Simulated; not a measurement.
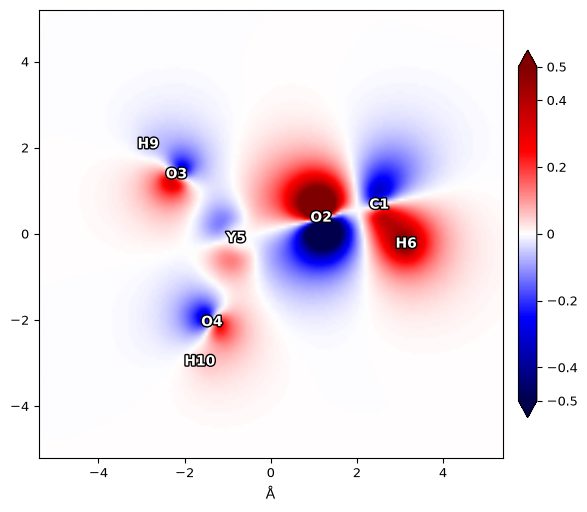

Figure. CH$_{5}$O$_{3}$Y. One frontier orbital on the plane of atoms O3, Y5 and O4 (values in Å⁻³ᐟ²; the overall sign is arbitrary).

Geometry: PBE0-D4/def2-SVP; core potentials replace the inner electrons of Y.

Computed with an electronic-structure code, isolated molecule in a Gaussian basis; Kohn-Sham density functional theory, functional PBE0.

Input

```
crystal:
  periodic: [false, false, false]
  atoms:
    - symbol: C
      position_ang: [-1.030561, 1.931181, 0.258006]
    - symbol: O
      position_ang: [-0.393828, 0.719998, 0.102132]
    - symbol: O
      position_ang: [-0.424282, -2.785706, 0.221105]
    - symbol: O
      position_ang: [2.507008, -1.065817, -0.734189]
    - symbol: "Y"
      position_ang: [0.569144, -1.055079, -0.138219]
    - symbol: H
      position_ang: [-0.388735, 2.783755, -0.041629]
    - symbol: H
      position_ang: [-1.330570, 2.109419, 1.309772]
    - symbol: H
      position_ang: [-1.955138, 1.995328, -0.349538]
    - symbol: H
      position_ang: [-0.890136, -3.602528, 0.389988]
    - symbol: H
      position_ang: [3.420198, -1.081651, -1.014528]
basis:
  gaussian: {orbitals: def2-TZVPD}
hamiltonian: {xc: {name: PBE0}}
output: {forces: true, orbitals: {seedname: orbitals}}
```

Run with:

```sh
dft run input.yaml --threads 2 --pin off --max-ram 5220MiB --events-out events.jsonl --progress --plain --runs-dir runs
```

Q: Which orbital is it: HOMO or LUMO?

A: The HOMO, at −7.29 eV. By Hirshfeld shares it lies mainly on O2 (about 60 %), C1 (about 15 %) and H6 (about 10 %).

Run time: the run behind this (10 atoms in its input) took 8.7 s of wall time on 2 threads of Arm Neoverse V2. The host was shared, and the program was a development build.
